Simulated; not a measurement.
# Barriers and T(E) in SiC/Mg, part 4 of 5

Is SiC/Mg a contact for electrons or for holes? The semiconductor is SiC zinc blende(111), undoped, with its far face capped by hydrogen, and the metal is Mg hcp(0001), in direct contact. After relaxation the nearest pair at the metal is Mg–Si at 3.00 Å, at a slant. The common net has a side of 3.097 Å, which strains the semiconductor by +0.0 % and the metal by -2.9 %, against typed lattice constants near PBE's. The first steps treat the bulk crystals alone.

PBE DFT, plane waves, PAW files (the session's first sound run).

So far. Step 4 (Relaxing the interfaces): The largest force component on a free atom ends at 0.0053 eV/Å. At one or more of this run's solves the program warned of density in the dipole ramp over its bound, where dipole, forces and levels can be off. Step 5 (The contact's transmission, atomic planes in the …): The semiconductor's channels close between -1.10 and +0.35 eV. In the worse lead the potential repeats within 8.2 meV, which the program lets pass.

**6. The contact's transmission, atomic planes in the barrier 10, gap between the electrodes 15.06 Å**

Level of this step: PBE DFT, plane waves, PAW files; ballistic transmission by layer matching between semi-infinite leads.

System of this step: SiC/Mg. The cell holds 37 atoms: 12 C, 12 Si, 12 Mg and 1 H. Cell: a = 3.097 Å, b = 3.097 Å, c = 74.631 Å, α = 90.0°, β = 90.0°, γ = 120.0°. Regions: left electrode, 14 atoms (7 C and 7 Si); barrier, 10 atoms (5 C and 5 Si); right electrode, 12 atoms (12 Mg). Vacuum lies along c.

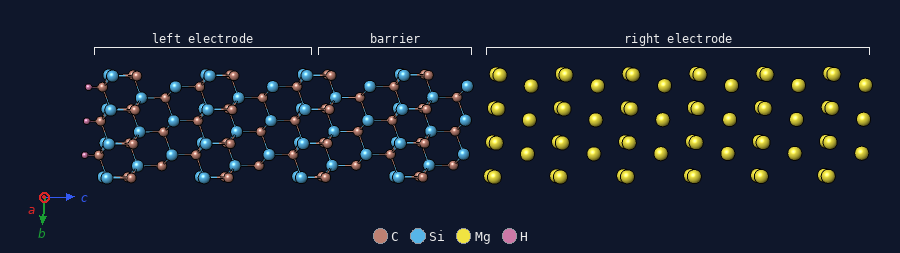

The cell of this step (carbon pink, silicon blue, magnesium yellow, hydrogen pink). 1×3×1 cells are drawn. Some periodic images of atoms are drawn too.

More semiconductor under the metal, by copies of a relaxed pair of planes.

The input, input.yaml:

```yaml
crystal:
  lattice:
    - [3.097, 0.0, 0.0]
    - [-1.5485, 2.6820806755, 0.0]
    - [0.0, 0.0, 74.6311894587]
  atoms:
    - { symbol: C, position: [0.66666667, 0.33333333, 0.1085337117] }
    - { symbol: Si, position: [0.0, 0.0, 0.1170034861] }
    - { symbol: C, position: [0.0, 0.0, 0.1424159592] }
    - { symbol: Si, position: [0.33333333, 0.66666667, 0.1508857335] }
    - { symbol: C, position: [0.33333333, 0.66666667, 0.1762982066] }
    - { symbol: Si, position: [0.66666667, 0.33333333, 0.184767981] }
    - { symbol: C, position: [0.66666667, 0.33333333, 0.2101804541] }
    - { symbol: Si, position: [0.0, 0.0, 0.2186502285] }
    - { symbol: C, position: [0.0, 0.0, 0.2440627016] }
    - { symbol: Si, position: [0.33333333, 0.66666667, 0.252532476] }
    - { symbol: C, position: [0.33333333, 0.66666667, 0.2779449491] }
    - { symbol: Si, position: [0.66666667, 0.33333333, 0.2864147234] }
    - { symbol: C, position: [0.66666667, 0.33333333, 0.3118157544] }
    - { symbol: Si, position: [0.0, 0.0, 0.3202766315] }
    - { symbol: C, position: [0.0, 0.0, 0.3456843054] }
    - { symbol: Si, position: [0.33333333, 0.66666667, 0.3541355297] }
    - { symbol: C, position: [0.33333333, 0.66666667, 0.3795618774] }
    - { symbol: Si, position: [0.66666667, 0.33333333, 0.3879690874] }
    - { symbol: C, position: [0.66666667, 0.33333333, 0.4134173973] }
    - { symbol: Si, position: [0.0, 0.0, 0.4218246073] }
    - { symbol: C, position: [0.0, 0.0, 0.4472729172] }
    - { symbol: Si, position: [0.33333333, 0.66666667, 0.4556801272] }
    - { symbol: C, position: [0.33333333, 0.66666667, 0.4811284371] }
    - { symbol: Si, position: [0.66666667, 0.33333333, 0.4898516982] }
    - { symbol: Mg, position: [0.0, 0.0, 0.5220881727] }
    - { symbol: Mg, position: [0.66666667, 0.33333333, 0.5566983485] }
    - { symbol: Mg, position: [0.0, 0.0, 0.5911342683] }
    - { symbol: Mg, position: [0.66666667, 0.33333333, 0.6261421757] }
    - { symbol: Mg, position: [0.0, 0.0, 0.661150083] }
    - { symbol: Mg, position: [0.66666667, 0.33333333, 0.6961579903] }
    - { symbol: Mg, position: [0.0, 0.0, 0.7311658977] }
    - { symbol: Mg, position: [0.66666667, 0.33333333, 0.766173805] }
    - { symbol: Mg, position: [0.0, 0.0, 0.8011817123] }
    - { symbol: Mg, position: [0.66666667, 0.33333333, 0.8361896197] }
    - { symbol: Mg, position: [0.0, 0.0, 0.871197527] }
    - { symbol: Mg, position: [0.66666667, 0.33333333, 0.9062054343] }
    - { symbol: H, position: [0.66666667, 0.33333333, 0.0937945657] }
kpoints:
  mp_grid: { grid: [12, 12, 1] }
scf:
  occupations: { method: fermi_dirac, width: 0.1 }
  max_iter: 150
hamiltonian:
  xc: pbe
efield:
  axis: 3
  dipole_correction: true
output:
  transmission:
    kmesh: [18, 18]
    e_range: [-2.5, 2.5]
    de: 0.05
    leads: [[5, 7], [30, 32]]
  dos: { projected: true, e_range: [-6, 5], de: 0.05 }
  write_potential: true
  write_density: true
  volumetric_format: npy
```

Started as:

```
> dft run input.yaml --threads 4 --pin off --max-ram 10240MiB --backend cpu --events-out ev --progress --plain --runs-dir out
```

Numbers of over 12 decimals in the logs are rounded to 6 here.

The program printed:

```text
[...]
Crystal: 37 atoms, lattice volume = 619.917 Å³
Basis set: ecut = 420 eV, 12081 PW (Γ)
Bands: 146, of which v1, the nominal top of the filled ones, is band 109 counted from 1 (108 counted from 0)
Symmetry: 6 space group operations
[...]
k-points: 19 of 144 (time reversal used)
[...]
SCF iter   1: F=—  HF=-33746.605612 eV  |F-HF|=—  |Δ(HF+E_count)|=         —  Δρ=2.85e-3  dr2=4.38e0  ethr=1.77e-3  p=-0.056 e·Å  D=-1.64e-2 V/Å  ΔV_dip=1.23 eV  dr2_dipole=1.91e0  V_vac-E_F(+/−)=3.63/2.51 eV  ⟨swp⟩=11.2  Hψ=15858  notcnv=0  defer=224
[...]
SCF iter  14: F=-33746.537139 eV  HF=-33746.537139 eV  |F-HF|=2.62e-8  |Δ(HF+E_count)|=   5.47e-9  Δρ=1.90e-6  dr2=4.61e-8  ethr=4.61e-11  p=-0.026 e·Å  D=-7.48e-3 V/Å  ΔV_dip=0.56 eV  dr2_dipole=2.09e-10  V_vac-E_F(+/−)=3.60/3.13 eV  ⟨swp⟩=21.3  Hψ=13375  notcnv=0
[...]
SCF 1 converged in 14 iterations: F = -33746.537139 eV  dr2 = 4.61e-8
[...]
transmission: 219 of 2183 steps passed
transmission: 437 of 2183 steps passed
[...]
transmission: 2183 of 2183 steps passed
[...]
SCF converged after 14 iterations
Free energy (F): -33746.537139 eV
[...]
Internal energy: -33746.349533 eV  (E = F + TS)
E sigma→0 (E₀):  -33746.443336 eV
Entropy (-TS):   -0.187606 eV (-5.070 meV/atom)
Fermi energy:    6.237532 eV
Dipole field:    D = -0.007489 V/Å  (p = -0.025658 e·Å, saw-weighted, corrected)
Work function:   Φ+ = 3.5982 eV (in doubt: plateau slope 6.0e-1 eV/Å)   Φ− = 3.1294 eV (in doubt: plateau slope 1.4e-2 eV/Å)
[...]
--- Band table (eV; the first three rows and the last of 19) ---
  k-point 0: bands = [... 105 lower, 5.0974, 5.0974, 5.2042, 5.2042, 5.5333, 6.3610, 7.2322, 8.1222, ... 33 higher]
  k-point 1: bands = [... 105 lower, 4.9571, 4.9686, 5.0473, 5.1328, 5.6479, 6.4799, 7.3513, 8.2414, ... 33 higher]
  k-point 2: bands = [... 105 lower, 4.7781, 4.8466, 4.9250, 5.0929, 5.9966, 6.8301, 7.6971, 8.5814, ... 33 higher]
  k-point 18: bands = [... 105 lower, 6.0961, 6.1677, 6.2367, 6.2780, 6.4334, 6.4531, 6.4596, 6.7440, ... 33 higher]
--- Transmission ---
  basis      : 73 plane waves across, 59 finite elements along
  points     : 37, standing for a mesh of 18 x 18
[...]
channels       : 0.000000e0 a spin
[...]
slowest decay  : 0.1389 /Å at (0.5000, 0.0000)
[...]
channels       : 8.734568e-1 a spin
[...]
slowest decay  : 0.0152 /Å at (0.1667, 0.1667)
  junction   : crystal 0 to crystal 1, 22.01 to 51.35 Å
    transmission   : 0.000000e0 a spin
[...]
```

The job ended after 3.6 min (4 threads of Arm Neoverse V1, shared host; peak memory 3 GiB; 13 min of CPU time).

Numbers from this step:

```
free energy                      : -33746.5371 eV
Fermi energy                     : 6.238 eV
potential step in the lower lead : 14.9 meV
```

One spin. The transmission, zone mean by energy, zero at the Fermi level:

| energy (eV) | transmission, zone mean |
| --- | --- |
| -2.500 | 0.600 |
| -2.000 | 0.382 |
| -1.500 | 0.0973 |
| -1.000 | 0 |
| -0.500 | 0 |
| 0.000 | 0 |
| 0.500 | 0.0170 |
| 1.000 | 0.101 |
| 1.500 | 0.220 |
| 2.000 | 0.315 |
| 2.400 | 0.409 |
| 2.500 | 0.387 |

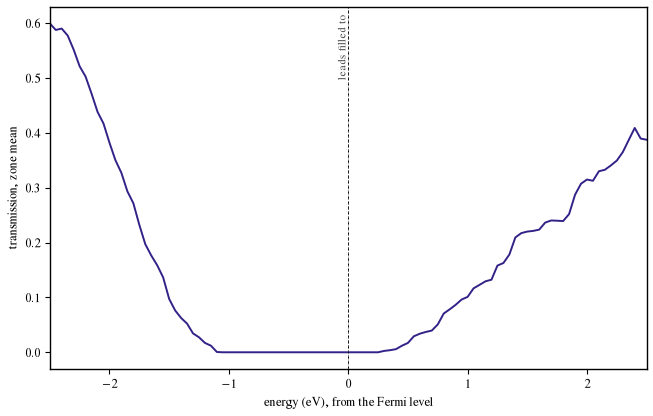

Transmission, zone mean against energy.

One spin. Table of open channels, zone mean by energy, zero at the Fermi level:

| energy (eV) | lower lead | upper lead |
| --- | --- | --- |
| -2.5000 | 1.41 | 0.818 |
| -2.2500 | 1.24 | 0.873 |
| -2.0000 | 0.898 | 0.929 |
| -1.7500 | 0.583 | 0.926 |
| -1.5000 | 0.380 | 0.892 |
| -1.2500 | 0.157 | 1.02 |
| -1.0000 | 0 | 1.02 |
| -0.7500 | 0 | 0.948 |
| -0.5000 | 0 | 0.787 |
| -0.2500 | 0 | 0.781 |
| 0.0000 | 0 | 0.873 |
| 0.2500 | 0 | 0.929 |
| 0.5000 | 0.0278 | 0.954 |
| 0.7500 | 0.102 | 1.32 |
| 1.0000 | 0.139 | 1.27 |
| 1.2500 | 0.213 | 1.25 |
| 1.5000 | 0.306 | 1.29 |
| 1.7500 | 0.343 | 1.25 |
| 2.0000 | 0.472 | 1.28 |
| 2.2500 | 0.565 | 1.45 |
| 2.5000 | 0.639 | 1.47 |

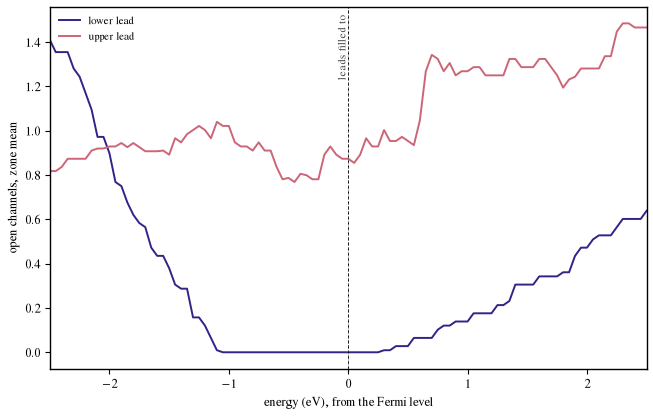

Open channels, zone mean against energy.

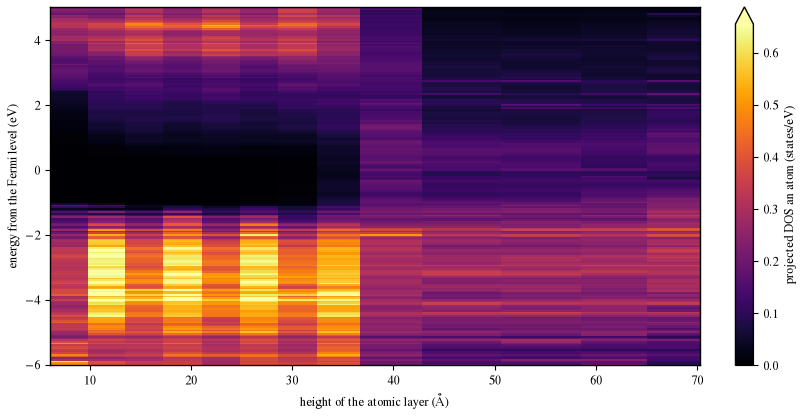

Projected DOS an atom over height of the atomic layer and energy from the Fermi level. Layers: H C Si C Si C Si C Si C Si C Si C Si C Si C Si C Si C Si C Si Mg Mg Mg Mg Mg Mg Mg Mg Mg Mg Mg Mg; projections on atoms miss part of the total, and the computed bands can run out at the top of the range; a column is the mean of 3 neighbouring layers, the last of those left over.

The semiconductor's channels close between -1.10 and +0.30 eV. In the worse lead the potential repeats within 15 meV, which the program lets pass. At one or more of this run's solves the program warned of density in the dipole ramp over its bound, where dipole, forces and levels can be off.

**7. The first cell with another functional, cutoff 500 eV**

This step: r2SCAN DFT, plane waves, PAW files; ballistic transmission by layer matching between semi-infinite leads.

System of this step: SiC/Mg. The cell holds 33 atoms: 10 C, 10 Si, 12 Mg and 1 H. Its edges and angles: a = 3.097 Å, b = 3.097 Å, c = 69.578 Å, α = 90.0°, β = 90.0°, γ = 120.0°. Regions: left electrode, 14 atoms (7 C and 7 Si); barrier, 6 atoms (3 C and 3 Si); right electrode, 12 atoms (12 Mg). Vacuum lies along c.

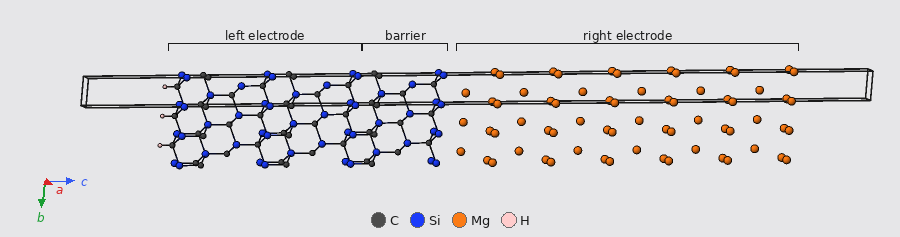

The cell of this step (carbon dark grey, silicon blue, magnesium orange, hydrogen pink). Bonds to atoms that aren't drawn are left out. 1×3×1 cells are drawn. Some periodic images of atoms are drawn too.

r2SCAN opens the gap somewhat, so the first cell is run again with it to see how the barriers share the change.

The input, input.yaml:

```yaml
crystal:
  lattice:
    - [3.097, 0.0, 0.0]
    - [-1.5485, 2.6820806755, 0.0]
    - [0.0, 0.0, 69.5778340218]
  atoms:
    - { symbol: C, position: [0.66666667, 0.33333333, 0.1164163863] }
    - { symbol: Si, position: [0.0, 0.0, 0.1255013103] }
    - { symbol: C, position: [0.0, 0.0, 0.1527594611] }
    - { symbol: Si, position: [0.33333333, 0.66666667, 0.1618443851] }
    - { symbol: C, position: [0.33333333, 0.66666667, 0.189102536] }
    - { symbol: Si, position: [0.66666667, 0.33333333, 0.19818746] }
    - { symbol: C, position: [0.66666667, 0.33333333, 0.2254456108] }
    - { symbol: Si, position: [0.0, 0.0, 0.2345305349] }
    - { symbol: C, position: [0.0, 0.0, 0.2617886857] }
    - { symbol: Si, position: [0.33333333, 0.66666667, 0.2708736097] }
    - { symbol: C, position: [0.33333333, 0.66666667, 0.2981317606] }
    - { symbol: Si, position: [0.66666667, 0.33333333, 0.3072166846] }
    - { symbol: C, position: [0.66666667, 0.33333333, 0.3344625622] }
    - { symbol: Si, position: [0.0, 0.0, 0.3435379428] }
    - { symbol: C, position: [0.0, 0.0, 0.3707909459] }
    - { symbol: Si, position: [0.33333333, 0.66666667, 0.3798559726] }
    - { symbol: C, position: [0.33333333, 0.66666667, 0.4071290057] }
    - { symbol: Si, position: [0.66666667, 0.33333333, 0.4161468214] }
    - { symbol: C, position: [0.66666667, 0.33333333, 0.4434434118] }
    - { symbol: Si, position: [0.0, 0.0, 0.452800233] }
    - { symbol: Mg, position: [0.33333333, 0.66666667, 0.4873780044] }
    - { symbol: Mg, position: [0.0, 0.0, 0.5245018761] }
    - { symbol: Mg, position: [0.33333333, 0.66666667, 0.5614388359] }
    - { symbol: Mg, position: [0.0, 0.0, 0.598989326] }
    - { symbol: Mg, position: [0.33333333, 0.66666667, 0.636539816] }
    - { symbol: Mg, position: [0.0, 0.0, 0.6740903061] }
    - { symbol: Mg, position: [0.33333333, 0.66666667, 0.7116407961] }
    - { symbol: Mg, position: [0.0, 0.0, 0.7491912862] }
    - { symbol: Mg, position: [0.33333333, 0.66666667, 0.7867417763] }
    - { symbol: Mg, position: [0.0, 0.0, 0.8242922663] }
    - { symbol: Mg, position: [0.33333333, 0.66666667, 0.8618427564] }
    - { symbol: Mg, position: [0.0, 0.0, 0.8993932464] }
    - { symbol: H, position: [0.66666667, 0.33333333, 0.1006067536] }
kpoints:
  mp_grid: { grid: [12, 12, 1] }
scf:
  occupations: { method: fermi_dirac, width: 0.1 }
  max_iter: 150
hamiltonian:
  xc: r2scan
efield:
  axis: 3
  dipole_correction: true
output:
  transmission:
    kmesh: [18, 18]
    e_range: [-2.5, 2.5]
    de: 0.05
    leads: [[5, 7], [26, 28]]
  dos: { projected: true, e_range: [-6, 5], de: 0.05 }
  write_potential: true
  write_density: true
  volumetric_format: npy
```

The program printed:

```text
[...]
Crystal: 33 atoms, lattice volume = 577.942 Å³
Basis set: ecut = 500 eV, 14761 PW (Γ), exchange–correlation on 96×96×2048 points (64 copies of the dense FFT grid, shifted against one another)
Bands: 134, of which v1, the nominal top of the filled ones, is band 101 counted from 1 (100 counted from 0)
Symmetry: 6 space group operations
[...]
k-points: 19 of 144 (time reversal used)
[...]
SCF iter   1: F=—  HF=-32044.671402 eV  |F-HF|=—  |Δ(HF+E_count)|=         —  Δρ=6.51e-3  dr2=3.30e0  dr2_τ=1.85e0  ethr=1.77e-3  p=-0.061 e·Å  D=-1.90e-2 V/Å  ΔV_dip=1.32 eV  dr2_dipole=1.45e0  V_vac-E_F(+/−)=3.71/2.47 eV  ⟨swp⟩=10.3  Hψ=13392  notcnv=0  defer=227
[...]
SCF iter  17: F=-32045.065605 eV  HF=-32045.065605 eV  |F-HF|=1.56e-8  |Δ(HF+E_count)|=   4.30e-8  Δρ=2.25e-6  dr2=4.19e-8  dr2_τ=9.95e-10  ethr=4.98e-11  p=-0.030 e·Å  D=-9.38e-3 V/Å  ΔV_dip=0.65 eV  dr2_dipole=2.00e-9  V_vac-E_F(+/−)=3.74/3.15 eV  ⟨swp⟩=18.9  Hψ=15061  notcnv=0
[...]
SCF 1 converged in 17 iterations: F = -32045.065605 eV  dr2 = 4.19e-8
[...]
transmission: 183 of 1813 steps passed
transmission: 363 of 1813 steps passed
[...]
transmission: 1813 of 1813 steps passed
[...]
SCF converged after 17 iterations
Free energy (F): -32045.065605 eV
[...]
Internal energy: -32044.899204 eV  (E = F + TS)
E sigma→0 (E₀):  -32044.982404 eV
Entropy (-TS):   -0.166401 eV (-5.042 meV/atom)
Fermi energy:    5.939705 eV
Dipole field:    D = -0.009342 V/Å  (p = -0.029839 e·Å, saw-weighted, corrected)
Work function:   Φ+ = 3.7407 eV (in doubt: plateau slope 4.4e-1 eV/Å)   Φ− = 3.1539 eV
[...]
--- Band table (eV; the first three rows and the last of 19) ---
  k-point 0: bands = [... 97 lower, 4.6329, 4.6329, 4.7571, 4.7571, 5.2162, 6.1031, 7.0354, 7.9920, ... 29 higher]
  k-point 1: bands = [... 97 lower, 4.4361, 4.4888, 4.5755, 4.6806, 5.3417, 6.2298, 7.1612, 8.1170, ... 29 higher]
  k-point 2: bands = [... 97 lower, 4.3157, 4.3542, 4.4594, 4.6480, 5.7186, 6.6012, 7.5251, 8.4723, ... 29 higher]
  k-point 18: bands = [... 97 lower, 5.7772, 5.8148, 5.9498, 5.9901, 6.0715, 6.1321, 6.1545, 6.4431, ... 29 higher]
--- Transmission ---
  basis      : 85 plane waves across, 49 finite elements along
  points     : 37, standing for a mesh of 18 x 18
[...]
channels       : 0.000000e0 a spin
[...]
slowest decay  : 0.1757 /Å at (0.5000, 0.0000)
[...]
channels       : 8.549383e-1 a spin
[...]
slowest decay  : 0.0102 /Å at (0.2778, 0.0000)
  junction   : crystal 0 to crystal 1, 19.48 to 46.29 Å
    transmission   : 0.000000e0 a spin
[...]
```

Run time: 4.9 min. Hardware: 4 threads; peak memory 4.2 GiB.

Numbers from this step:

```
free energy                      : -32045.0656 eV
Fermi energy                     : 5.940 eV
channels of the upper lead       : 0.8549
potential step in the lower lead : 5 meV
potential step in the upper lead : 11.5 meV
```

One spin. Table of transmission, zone mean by energy, zero at the Fermi level:

| energy (eV) | transmission, zone mean |
| --- | --- |
| -2.5000 | 0.531 |
| -2.2500 | 0.397 |
| -2.0000 | 0.249 |
| -1.7500 | 0.128 |
| -1.5000 | 0.0223 |
| -1.2500 | 1.9e-4 |
| -1.0000 | 0 |
| -0.7500 | 0 |
| -0.5000 | 0 |
| -0.2500 | 0 |
| 0.0000 | 0 |
| 0.2500 | 0 |
| 0.5000 | 0.00234 |
| 0.7500 | 0.0288 |
| 1.0000 | 0.0727 |
| 1.2500 | 0.118 |
| 1.5000 | 0.160 |
| 1.7500 | 0.218 |
| 2.0000 | 0.237 |
| 2.2500 | 0.292 |
| 2.5000 | 0.343 |

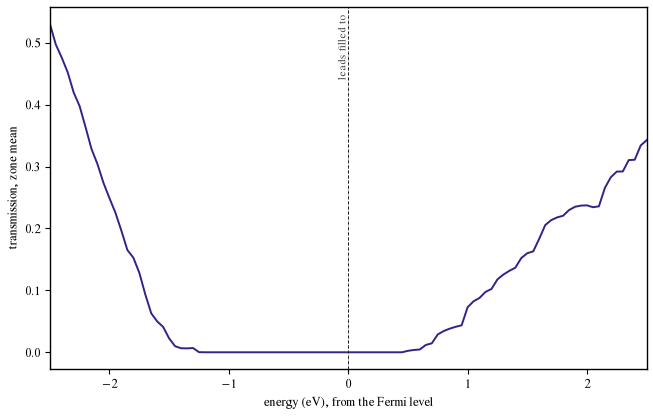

Transmission, zone mean against energy.

One spin. Table of open channels, zone mean by energy, zero at the Fermi level:

| energy (eV) | lower lead | upper lead |
| --- | --- | --- |
| -2.500 | 1.28 | 0.873 |
| -2.000 | 0.657 | 0.870 |
| -1.500 | 0.269 | 0.948 |
| -1.000 | 0 | 0.910 |
| -0.500 | 0 | 0.769 |
| 0.000 | 0 | 0.855 |
| 0.500 | 0.00926 | 0.972 |
| 1.000 | 0.120 | 1.27 |
| 1.500 | 0.213 | 1.29 |
| 2.000 | 0.343 | 1.18 |
| 2.500 | 0.565 | 1.35 |

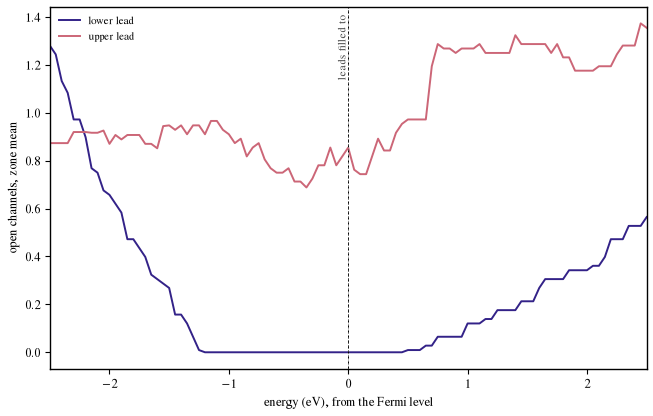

Open channels, zone mean, plotted against energy.

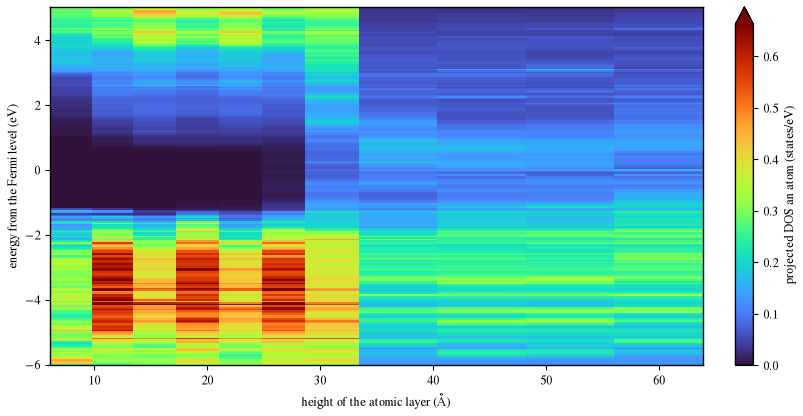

Projected DOS an atom over height of the atomic layer and energy from the Fermi level. Layers: H C Si C Si C Si C Si C Si C Si C Si C Si C Si C Si Mg Mg Mg Mg Mg Mg Mg Mg Mg Mg Mg Mg; projections on atoms miss part of the total, and the computed bands can run out at the top of the range; a column is the mean of 3 neighbouring layers, the last of those left over.

The semiconductor's channels close between -1.25 and +0.50 eV. In the worse lead the potential repeats within 12 meV, which the program lets pass. At one or more of this run's solves the program warned of density in the dipole ramp over its bound, where dipole, forces and levels can be off.

(Part 4 of 5 ends here.)

[Logs are printed without paths, hosts, clocks, repeated set-up lines and the standing remarks that a program may print on its own settings, such as how far it seeks lower states.]

[Hosts, paths, dates, database ids (printed as entryN), source tags and the programs' standing remarks are cut or masked in the printed files.]
